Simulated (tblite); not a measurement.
**Molecular dynamics, with input and output: C5H7Br**

C5H7Br, SMILES CC1=C(Br)CC1, computed with GFN2-xTB Langevin dynamics, gas phase (tblite 0.8.0).

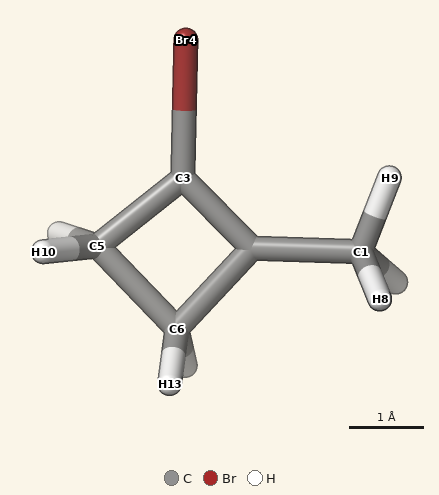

*The input geometry (stick view, seen at a tilt; atoms are numbered from 1 in the order of the input).*

Bond lengths as drawn: Br–C 1.89 Å, C–C 1.33 to 1.55 Å and C–H 1.09 Å.

The input
```
{"job": {"kind": "md", "xc": "GFN2-xTB", "basis": "xTB", "temperature": 200, "steps": 2000, "every": 50}, "charge": 0, "multiplicity": 1}
C     -1.894923     0.008771    -0.106650
C     -0.421721     0.055794    -0.001036
C      0.481642     0.941744     0.418289
Br     0.360248     2.682086     1.140056
C      1.683830     0.090049     0.132602
C      0.648740    -0.954131    -0.361772
H     -2.290930    -0.825245     0.473363
H     -2.195124    -0.136149    -1.144721
H     -2.328904     0.936247     0.261008
H      2.355979     0.475104    -0.632339
H      2.260792    -0.207600     1.006750
H      0.622667    -1.874332     0.218712
H      0.713316    -1.191853    -1.421991
```

The first line tells a small driver script what to run in tblite; the rest is the geometry in Å.

Launch command:
```bash
OMP_NUM_THREADS=1 python <driver script> task.json out
```

What the program printed
```
t/fs     T/K      E/eV
    0.0   166.7   -498.40688
   25.0   105.5   -498.22536
   50.0   118.9   -498.17090
   75.0    88.2   -498.16075
  100.0    93.3   -498.20216
  125.0   126.8   -498.15651
  150.0   138.8   -498.16541
  175.0   138.0   -498.17898
  200.0   156.8   -498.21816
  225.0   146.6   -498.14013
  250.0   205.5   -498.18919
  275.0   146.0   -497.99587
  300.0   185.3   -498.01952
  325.0   231.5   -498.05940
  350.0   225.0   -498.11506
  375.0   231.3   -498.08616
  400.0   248.9   -498.12174
  425.0   288.1   -498.16833
  450.0   173.8   -497.97823
  475.0   193.0   -498.05343
  500.0   196.8   -498.00886
  525.0   227.7   -498.06321
  550.0   192.3   -498.03711
  575.0   206.1   -498.11821
  600.0   200.3   -498.09334
  625.0   178.0   -498.05104
  650.0   206.9   -498.12427
  675.0   272.7   -498.09438
  700.0   250.2   -498.01682
  725.0   260.0   -497.95616
  750.0   260.2   -498.08662
  775.0   141.7   -497.94278
  800.0   213.9   -498.14549
  825.0   245.8   -498.19709
  850.0   168.9   -497.99222
  875.0   199.3   -498.08096
  900.0   193.5   -498.02697
  925.0   249.7   -498.10829
  950.0   213.7   -498.00591
  975.0   238.3   -498.08928
 1000.0   206.8   -497.97451
```

Trajectory as extended XYZ (Å, eV, eV/Å), 8 of the 41 frames kept, from step=0 to step=40
```
13
Properties=species:S:1:pos:R:3:forces:R:3 step=0 time_fs=0.0 energy=-498.40688 temperature=166.7
C    -1.8949    0.0088   -0.1066   -0.0069  -0.0004  -0.0053
C    -0.4217    0.0558   -0.0010    0.0023   0.0024  -0.0029
C     0.4816    0.9417    0.4183   -0.0006  -0.0068   0.0059
Br    0.3602    2.6821    1.1401   -0.0038   0.0033  -0.0013
C     1.6838    0.0900    0.1326   -0.0021  -0.0021  -0.0020
C     0.6487   -0.9541   -0.3618    0.0035   0.0032   0.0044
H    -2.2909   -0.8252    0.4734    0.0041   0.0084   0.0000
H    -2.1951   -0.1361   -1.1447   -0.0005  -0.0016   0.0005
H    -2.3289    0.9362    0.2610    0.0036  -0.0061   0.0037
H     2.3560    0.4751   -0.6323    0.0012  -0.0017  -0.0002
H     2.2608   -0.2076    1.0068    0.0002  -0.0005  -0.0067
H     0.6227   -1.8743    0.2187   -0.0048  -0.0010  -0.0034
H     0.7133   -1.1919   -1.4220    0.0039   0.0029   0.0073
13
Properties=species:S:1:pos:R:3:forces:R:3 step=6 time_fs=150.0 energy=-498.16541 temperature=138.8
C    -1.9564    0.0550    0.0712   -1.0721   1.3164   1.1110
C    -0.5107    0.1099    0.0409    1.8613  -1.2294  -0.1603
C     0.3986    0.9659    0.5070    0.6340  -0.7225  -0.7648
Br    0.1686    2.6952    1.1602    0.1482   0.4138   0.2813
C     1.6285    0.1420    0.0846   -1.1545   0.1433   0.7176
C     0.6180   -0.9106   -0.3805   -1.9446   0.4104   0.4380
H    -2.3568   -0.6454    0.7913    0.1490  -0.5853   0.0791
H    -2.4339   -0.1028   -0.8634   -0.1436  -0.3461  -0.9200
H    -2.3315    1.0325    0.4485    0.2525  -0.2477  -0.2706
H     2.2073    0.5738   -0.6971    0.4594   0.3452  -0.4930
H     2.2488   -0.2270    0.8799    0.3643   0.1379   0.4152
H     0.5375   -1.8532    0.1746    0.3146   0.3268   0.0368
H     0.5993   -1.1431   -1.4291    0.1317   0.0373  -0.4704
13
Properties=species:S:1:pos:R:3:forces:R:3 step=11 time_fs=275.0 energy=-497.99587 temperature=146.0
C    -2.1725   -0.2705   -0.0786    0.7884  -2.4838   0.6401
C    -0.6844   -0.0408    0.0692   -1.4733   0.8094  -0.1841
C     0.1344    0.9195    0.5260    0.5390  -0.4933   0.3145
Br    0.0667    2.6613    1.3540   -0.2461  -0.6408  -0.3398
C     1.4104    0.0853    0.3225   -0.7884   0.9680  -0.1869
C     0.4435   -0.9185   -0.3540    0.2370  -0.9430   2.3023
H    -2.4327   -1.1854    0.5574    0.4006   1.0775  -0.2371
H    -2.5106   -0.6590   -1.0475    0.5111   0.6980  -0.1508
H    -2.7720    0.5249    0.2620   -0.4428   0.9681   0.1889
H     2.1264    0.5740   -0.3640   -0.0640  -0.4443   0.6034
H     1.8188   -0.2492    1.2750    0.2798   0.0887  -0.3118
H     0.4351   -1.9588    0.0551    0.0640   0.7619  -0.3303
H     0.5977   -0.8976   -1.3698    0.1947  -0.3663  -2.3084
13
Properties=species:S:1:pos:R:3:forces:R:3 step=17 time_fs=425.0 energy=-498.16833 temperature=288.1
C    -2.2563   -0.1179    0.2313    0.8670  -1.0208   0.9029
C    -0.7485   -0.0776    0.3822    0.0047   0.5196  -0.3991
C     0.1340    0.8529    0.7777   -0.2021   0.1582   0.1300
Br   -0.1130    2.4894    1.6669    0.0230   0.2940   0.0677
C     1.3950    0.1177    0.4412   -0.1869  -1.2703   1.1124
C     0.3932   -0.9559   -0.0814    0.5346  -0.5292  -0.8071
H    -2.5881   -1.1821    0.2489    0.1857   0.7392  -0.0961
H    -2.5826    0.3397   -0.6948    0.0553   0.0850  -0.0228
H    -2.7014    0.3888    1.0980    0.0420  -0.0167  -0.3976
H     2.1459    0.4525   -0.2556   -0.2338   0.5704  -0.3019
H     1.9653   -0.2811    1.3232   -0.5018   0.5214  -0.4541
H     0.5504   -1.9164    0.4282   -0.4090   0.1644  -0.3139
H     0.4635   -1.0632   -1.1830   -0.1786  -0.2152   0.5796
13
Properties=species:S:1:pos:R:3:forces:R:3 step=23 time_fs=575.0 energy=-498.11821 temperature=206.1
C    -2.1196   -0.5476    0.3899    1.0805   0.5272  -0.9765
C    -0.6481   -0.1259    0.3428   -0.5937   0.3749   0.1684
C     0.1211    0.9391    0.6693   -0.5917  -0.4642   0.6115
Br   -0.0940    2.4007    1.9425    0.0314  -0.5729  -0.6885
C     1.3648    0.4435   -0.0206    0.1271   0.4127  -0.4170
C     0.4783   -0.7337   -0.4477   -0.3023  -1.0266   0.4999
H    -2.3050   -1.6430    0.3972    0.4896   0.8091   0.0951
H    -2.5373   -0.1404   -0.5712    0.0256  -0.3775   0.9016
H    -2.5815   -0.0675    1.2377   -0.2893   0.0167   0.0836
H     1.7194    1.0368   -0.8879   -0.1492  -0.1208   0.6257
H     2.2041    0.2053    0.6442   -0.2171   0.0367  -0.2360
H     0.7681   -1.7187   -0.0707    0.1938   0.1319   0.1329
H     0.2203   -0.8758   -1.4761    0.1953   0.2528  -0.8006
13
Properties=species:S:1:pos:R:3:forces:R:3 step=29 time_fs=725.0 energy=-497.95616 temperature=260.0
C    -2.0718   -0.3442    0.5997    1.4358   1.5218   0.2326
C    -0.7169    0.2343    0.2600    1.0167   0.0392  -1.3193
C     0.0627    1.2434    0.6761   -0.4583  -1.0994  -0.5893
Br   -0.3230    2.2990    2.1224    0.1352   1.0785   0.9465
C     1.2605    0.9869   -0.2124   -0.2137  -0.9354   1.1368
C     0.3515   -0.1197   -0.8499   -1.0082  -0.1745   0.2273
H    -1.8979   -1.3487    0.9036   -0.2797  -0.7337   0.2898
H    -2.6806   -0.2719   -0.2588   -0.6575  -0.3387  -1.0920
H    -2.5855    0.2604    1.3558    0.4332  -0.2715   0.1733
H     1.6457    1.7248   -0.8663   -0.2227   0.9664  -0.7471
H     2.1607    0.7105    0.3970   -0.7929  -0.4924  -0.4633
H     0.6870   -1.1656   -0.8105    0.1416   0.4356   0.0825
H    -0.0101    0.0819   -1.9011    0.4706   0.0043   1.1223
13
Properties=species:S:1:pos:R:3:forces:R:3 step=34 time_fs=850.0 energy=-497.99222 temperature=168.9
C    -2.0174   -0.6306    0.3998   -0.3992  -0.7110  -0.5092
C    -0.8204    0.1269    0.0376    0.5848   0.1711   1.4863
C    -0.1726    1.0611    0.7610   -0.1243   0.4043  -0.3522
Br   -0.3822    2.2543    2.2537   -0.3111  -0.5547  -0.3114
C     0.9553    1.1970   -0.1931    0.7244  -2.2194   0.4321
C     0.3299   -0.0441   -0.9099   -0.4400   0.9376  -0.6243
H    -1.8177   -1.7209    0.3381   -0.2294   0.5766  -0.0145
H    -2.8676   -0.3844   -0.2677    0.3343  -0.1956   0.5175
H    -2.1984   -0.3542    1.4312   -0.6090  -0.1374   0.0670
H     0.8847    2.0388   -0.7786    0.2264   1.9747  -1.1864
H     1.9586    1.0238    0.2148   -0.1707   0.2161  -0.1500
H     0.9221   -0.9163   -0.8352    0.4726  -1.0198   0.5926
H     0.0806    0.0055   -1.9741   -0.0588   0.5575   0.0527
13
Properties=species:S:1:pos:R:3:forces:R:3 step=40 time_fs=1000.0 energy=-497.97451 temperature=206.8
C    -2.1920   -0.6636    0.6181    0.8668  -0.2967  -1.4919
C    -0.9483    0.0196    0.1081   -0.3073   0.5327   1.5597
C    -0.1634    0.8734    0.7963   -0.5970   0.0215  -1.0057
Br   -0.4968    2.0467    2.2268    0.1040  -0.1321   0.1608
C     0.9366    0.8609   -0.1944    0.6001   1.2433  -1.8761
C     0.0785   -0.2005   -0.9939    0.4549  -0.3464   2.1263
H    -1.8962   -1.2560    1.4662   -0.0219  -0.3259   0.3569
H    -2.4622   -1.3240   -0.2083   -0.6244  -0.0659   0.3304
H    -2.9979   -0.0117    0.9279    0.0554   0.2114  -0.2447
H     1.1572    1.8673   -0.7440   -0.4813  -1.6067   0.7942
H     1.8850    0.4698    0.1451    0.2268  -0.0552   0.1563
H     0.4991   -1.2148   -0.9215    0.0586   0.2390  -0.0884
H    -0.1900   -0.0323   -2.0014   -0.3347   0.5809  -0.7778
```

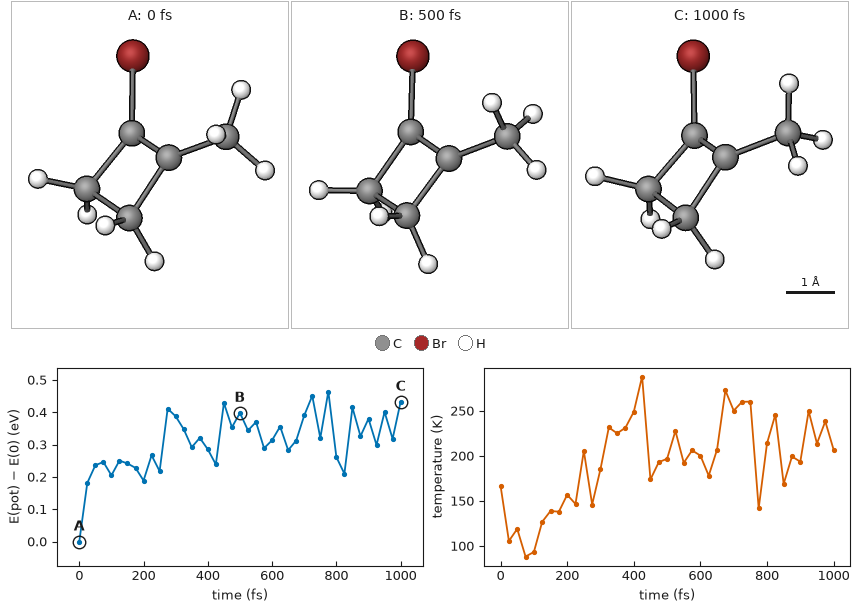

*Frames of the molecular dynamics (ball-and-stick, seen at a tilt) above the curves, on which the letters mark them.*

The trajectory kept here has 41 frames over 1000 fs. The temperature starts at 167 K, ranges from 88 to 288 K and averages 215 K over the second half. The potential energy ends 0.432 eV above its first value. After an unweighted best fit of the last frame on the first, the root-mean-square displacement is 0.39 Å, and H7 has moved furthest (0.83 Å).

Key numbers

| quantity | value |
| --- | --- |
| outcome | finished |
| mean temperature over the second half | 215 K |
| trajectory | 41 frames kept, 1000 fs |
| hardware | 1 CPU thread, shared host |
| wall time | 15 s |
| peak memory | 0.18 GiB |

Hardware: one thread of Intel Xeon Platinum 8259CL. The machine was shared with other jobs.
